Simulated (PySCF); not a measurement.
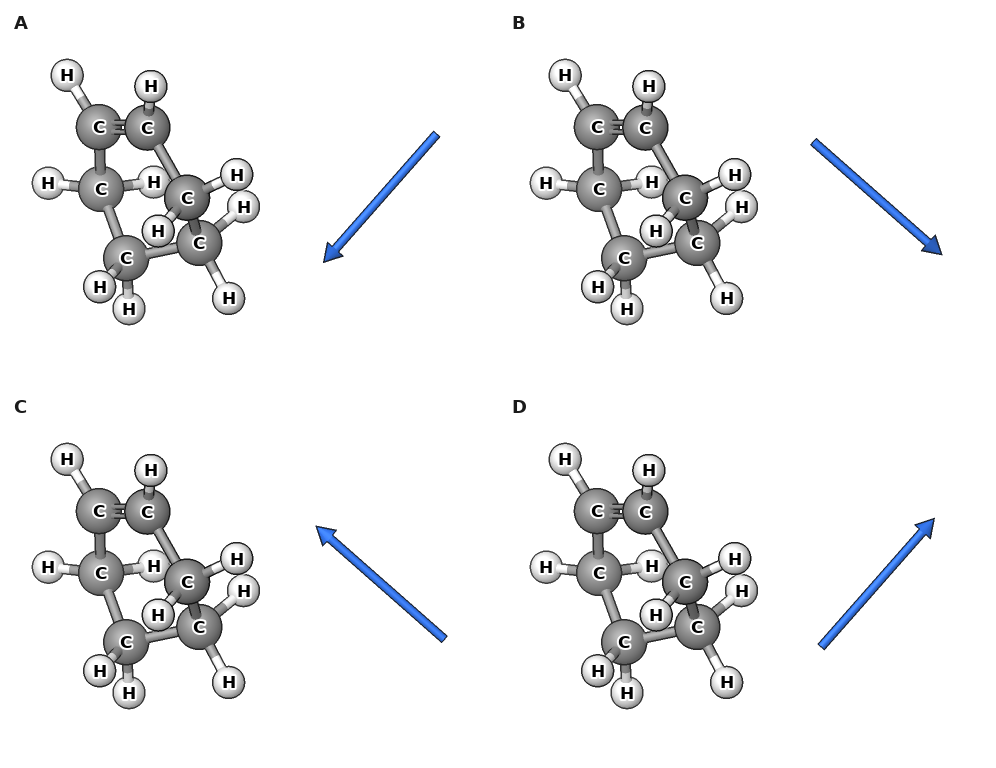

The same molecule four times, each with an arrow. Geometry: a distorted geometry made from a computed GFN2-xTB structure, not a minimum. Method: CAM-B3LYP/def2-SVPD, gas phase (PySCF 2.14.0).

Which arrow points along the dipole moment, from the negative to the positive end?

Answer. B. The dipole moment is 0.33 D.

Time and hardware: the TDDFT CAM-B3LYP/def2-SVPD run behind this (16 atoms in its input) needed 27 s on one thread (processor not recorded).
